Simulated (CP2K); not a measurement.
# PM3 run of SnCl2 (SMILES [Cl][Sn][Cl])

Aim: the energy difference between two shapes of SnCl2 at PM3, from 2 runs. 

The calculation is run with CP2K 2026.2.

2 further runs of the same task are left out: 2 set aside as unsound or not needed.

## Step 1: Starting point

The species is SnCl2 (3 atoms), meant as a singlet with charge 0. As SMILES, `[Cl][Sn][Cl]`. Geometry: a GFN2-xTB relaxation, a rough one for these elements and not checked as a minimum.

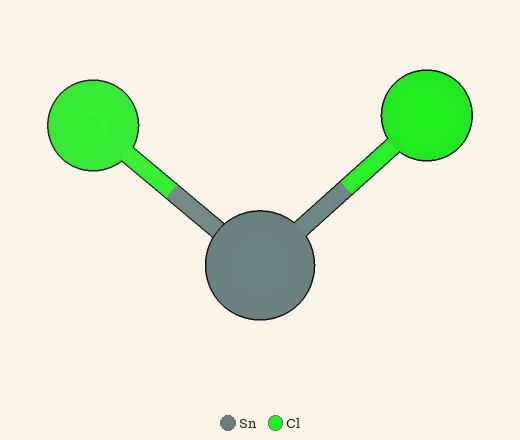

Viewed from a chosen angle; tin teal, chlorine green.

## Step 2: Energy and forces at PM3

Input file calc.inp:

```
&global
  project calc
  run_type ENERGY_FORCE
  print_level MEDIUM
&end global
&force_eval
  method QS
  &dft
    &qs
      method PM3
      eps_default 1.0E-10
      &se
        &coulomb
          cutoff [angstrom] 50
          rc_range [angstrom] 0
        &end coulomb
        &exchange
          cutoff [angstrom] 50
          rc_range [angstrom] 0
        &end exchange
      &end se
    &end qs
    # no periodic images
    &poisson
      periodic NONE
      poisson_solver ANALYTIC
    &end poisson
    # self-consistent field
    &scf
      scf_guess ATOMIC
      eps_scf 1.0E-07
      max_scf 100
      &diagonalization
        algorithm STANDARD
      &end diagonalization
      &mixing
        method DIRECT_P_MIXING
        alpha 0.4
      &end mixing
    &end scf
    &print
      &moments
        periodic F
        reference COM
        max_moment 1
      &end moments
      &mo ON
        energies T
        occupation_numbers T
        ndigits 6
        &each
          qs_scf 0
        &end each
        add_last NUMERIC
      &end mo
      &hirshfeld OFF
      &end hirshfeld
    &end print
  &end dft
  &subsys
    &cell
      abc 13.6 10 11.5
      periodic NONE
    &end cell
    &coord
      SCALED T
      Sn   0.50054154   0.49892600   0.43283652
      Cl   0.63345993   0.49774000   0.56716348
      Cl   0.36654007   0.50226000   0.56557217
    &end coord
  &end subsys
  &print
    &forces ON
    &end forces
  &end print
&end force_eval
```

Command:

```sh
$ OMP_NUM_THREADS=1 cp2k.psmp calc.inp > calc.out
```

The program printed:

```text
CP2K| version string:                                       CP2K version 2026.2
[...]
 GLOBAL| Method name                                                        CP2K
[...]
 GLOBAL| Run type                                                   ENERGY_FORCE
[...]
                             - Atoms:                                          3
[...]
                             - Spherical basis functions:                     12
[...]
 Number of electrons:                                                         18
[...]
     1 P_Mix/Diag. 0.40E+00    0.0     0.94181934       -24.5641452609 -2.46E+01
[...]
    17 DIIS/Diag.  0.84E-07    0.0     0.00000009       -26.3608917023 -1.71E-13
  *** SCF run converged in    17 steps ***
  Core-core repulsion energy [eV]:                            498.23794581104613
  Core Hamiltonian energy [eV]:                             -1096.30869982173522
  Two-electron integral energy [eV]:                         -238.49117780131212
  Electronic energy [eV]:                                   -1215.55428872239122
  Total energy [eV]:                                         -717.31634291134515
  Atomic reference energy [eV]:                               714.92281364262089
  Heat of formation [kcal/mol]:                               -55.19610056164356
[...]
 SE_DIPOLE| Moment [Debye]         -0.02300259       0.03492539       4.99535349
 SE_DIPOLE| Derivative [a.u.]       0.00000000       0.00000000       0.00000000
 ENERGY| Total FORCE_EVAL ( QS ) energy [hartree]            -26.360891702261448
 FORCES| Atomic forces [hartree/bohr]
 FORCES|   Atom     x               y               z               |f|
 FORCES|      1  4.86469790E-06  6.09313990E-05  8.79599956E-03   8.79621194E-03
 FORCES|      2 -5.64777325E-03  3.96887581E-05 -4.44636265E-03   7.18811927E-03
 FORCES|      3  5.64290855E-03 -1.00620157E-04 -4.34963691E-03   7.12543911E-03
 FORCES| Sum     3.33066907E-16  8.67361738E-19 -1.11022302E-16
 FORCES| Total atomic force                                       3.51084418E-16
[...]
```

It took 0.22 s on 1 thread of Arm Neoverse V2, shared host.

## Step 3: The distorted shape at the same level

Input file job.inp:

```
&GLOBAL
 PROJECT_NAME job
 RUN_TYPE ENERGY_FORCE
 PRINT_LEVEL MEDIUM
&END
&FORCE_EVAL
 METHOD QS
 &DFT
  CHARGE 0
  MULTIPLICITY 1
  &QS
   METHOD PM3
   EPS_DEFAULT 1.0E-10
   &SE
    &COULOMB
     CUTOFF [angstrom] 50
     RC_RANGE [angstrom] 0
    &END
    &EXCHANGE
     CUTOFF [angstrom] 50
     RC_RANGE [angstrom] 0
    &END
   &END
  &END
  &POISSON
   PERIODIC NONE
   POISSON_SOLVER ANALYTIC
  &END
  &SCF
   SCF_GUESS ATOMIC
   EPS_SCF 1.0E-07
   MAX_SCF 100
   &DIAGONALIZATION
    ALGORITHM STANDARD
   &END
   &MIXING
    METHOD DIRECT_P_MIXING
    ALPHA 0.4
   &END
  &END
  &PRINT
   &MOMENTS
    PERIODIC F
    REFERENCE COM
    MAX_MOMENT 1
   &END
   &MO ON
    ENERGIES T
    OCCUPATION_NUMBERS T
    NDIGITS 6
    &EACH
     QS_SCF 0
    &END
    ADD_LAST NUMERIC
   &END
   &HIRSHFELD OFF
   &END
  &END
 &END
 &SUBSYS
  &CELL
   ABC [angstrom] 13.7 10 11.6
   PERIODIC NONE
  &END
  &COORD
   SCALED T
   Sn   0.50258252   0.49894570   0.43237129
   Cl   0.63437609   0.49777570   0.56762871
   Cl   0.36562391   0.50222430   0.56494466
  &END
 &END
 &PRINT
  &FORCES ON
  &END
 &END
&END
```

Command:

```sh
$ OMP_NUM_THREADS=1 cp2k.psmp -i job.inp > job.out 2>&1
```

The program printed:

```text
CP2K| version string:                                       CP2K version 2026.2
[...]
 GLOBAL| Method name                                                        CP2K
[...]
 GLOBAL| Run type                                                   ENERGY_FORCE
[...]
                             - Atoms:                                          3
[...]
                             - Spherical basis functions:                     12
[...]
 Number of electrons:                                                         18
[...]
     1 P_Mix/Diag. 0.40E+00    0.0     0.94709230       -24.5759691246 -2.46E+01
[...]
    20 DIIS/Diag.  0.69E-07    0.0     0.00000008       -26.3595973784 -1.14E-13
  *** SCF run converged in    20 steps ***
  Core-core repulsion energy [eV]:                            492.17091197778439
  Core Hamiltonian energy [eV]:                             -1096.05561567320183
  Two-electron integral energy [eV]:                         -226.79283774751030
  Electronic energy [eV]:                                   -1209.45203454695707
  Total energy [eV]:                                         -717.28112256917268
  Atomic reference energy [eV]:                               714.92281364262089
  Heat of formation [kcal/mol]:                               -54.38390011196695
[...]
 SE_DIPOLE| Moment [Debye]         -0.20540712       0.03589235       5.13003805
 SE_DIPOLE| Derivative [a.u.]       0.00000000       0.00000000       0.00000000
 ENERGY| Total FORCE_EVAL ( QS ) energy [hartree]            -26.359597378446157
 FORCES| Atomic forces [hartree/bohr]
 FORCES|   Atom     x               y               z               |f|
 FORCES|      1 -4.56887785E-03  1.60101359E-04  1.60735264E-02   1.67110301E-02
 FORCES|      2 -7.89064642E-03  5.44324542E-05 -6.34962114E-03   1.01283243E-02
 FORCES|      3  1.24595243E-02 -2.14533814E-04 -9.72390523E-03   1.58063311E-02
 FORCES| Sum     3.33066907E-16 -3.46944695E-18  5.55111512E-17
 FORCES| Total atomic force                                       3.37678974E-16
[...]
```

Run time: 0.22 s. Hardware: 1 thread of Arm Neoverse V2, shared host.

## Step 4: Results

At PM3:

| quantity | value |
| --- | --- |
| first shape: total energy | -26.36089 Eh |
| first shape: dipole moment | 5.00 D |
| first shape: HOMO energy | -10.31 eV |
| first shape: heat of formation | -55.2 kcal/mol |
| first shape: largest force on an atom | 0.452 eV/Å |
| distorted shape: total energy | -26.35960 Eh |
| distorted shape: dipole moment | 5.13 D |
| distorted shape: HOMO energy | -10.34 eV |
| distorted shape: heat of formation at this unrelaxed shape | -54.4 kcal/mol |
| distorted shape: largest force on an atom | 0.859 eV/Å |
| energy change with the atoms displaced | 0.035 eV |

**Reading.** With the atoms displaced the energy rises by 0.04 eV (3.4 kJ/mol). The first shape isn't relaxed at this level, so the change isn't measured from a minimum. The largest force (first shape) is 0.45 eV/Å: the shape isn't a stationary point for this species at this level.
